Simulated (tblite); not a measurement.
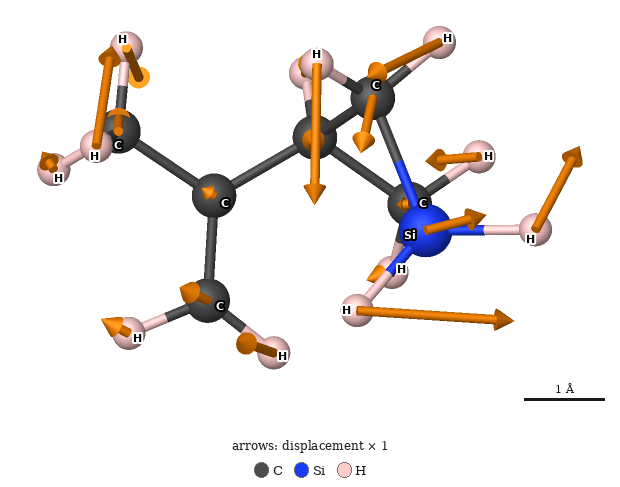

This is a relaxation of C6H12Si. The starting structure is drawn; orange arrows show the displacements, at their true length. The two geometries are superimposed by the best rigid fit.

A ball-and-stick model, seen face on.

Method: GFN2-xTB geometry optimisation, gas phase in tblite 0.8.0. 

**Which element moves most?**

Hydrogen: up to 2.04 Å, against 0.97 Å for carbon.

**What happened in the run?**

The energy falls by 1.141 eV in 153 geometry steps. The atom that moves furthest after the best rigid fit is an H atom (2.04 Å). Largest moves by element: H 2.04 Å, C 0.97 Å, Si 0.86 Å. Near-neighbour distances that change, for instance: C–Si 1.827 → 1.908 Å, C–C 1.492 → 1.552 Å, C–H 1.125 → 1.088 Å, H–Si 1.440 → 1.463 Å. Bond angles that change, for instance: C–C–C 88.0° → 99.5°, Si–C–H 109.4° → 118.0°, C–Si–C 69.0° → 76.7°. Among other motions, torsion angles change about C–C by about 50°, C–C by about 45°.

Cost: the GFN2-xTB geometry optimisation behind this (19 atoms in its input) took 0.92 s on one thread of Arm Neoverse V2, with a peak memory of 0.18 GiB. The host was shared, so the time is rough.
